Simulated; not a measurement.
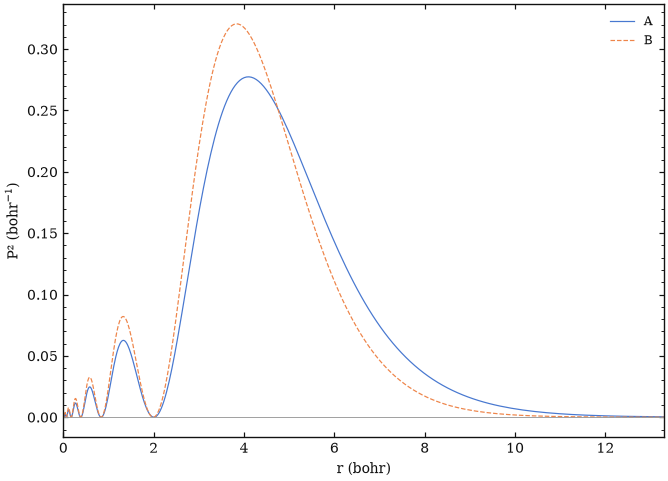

Two charge states of radium were computed: Ra in [Rn] 7s2; Ra⁺ in [Rn] 7s1. All numbers are computed, not measured: Dirac Kohn-Sham, PBE, spin-unpolarised, spherical densities, finite nucleus (the in-house radial solver).

The plot shows P² of the 7s orbital in both runs (large components where relativistic).

Which curve belongs to which run?

Answer. A is Ra in [Rn] 7s2 (⟨r⟩ = 4.75 bohr, eigenvalue −3.28 eV); B is Ra⁺ in [Rn] 7s1 (⟨r⟩ = 4.31 bohr, eigenvalue −7.69 eV). Fewer electrons screen less, so the orbital shrinks.

Run times: of two timed runs behind this, the shorter needed 0.23 s of wall time and the longer 0.24 s, on one thread (processor not recorded).
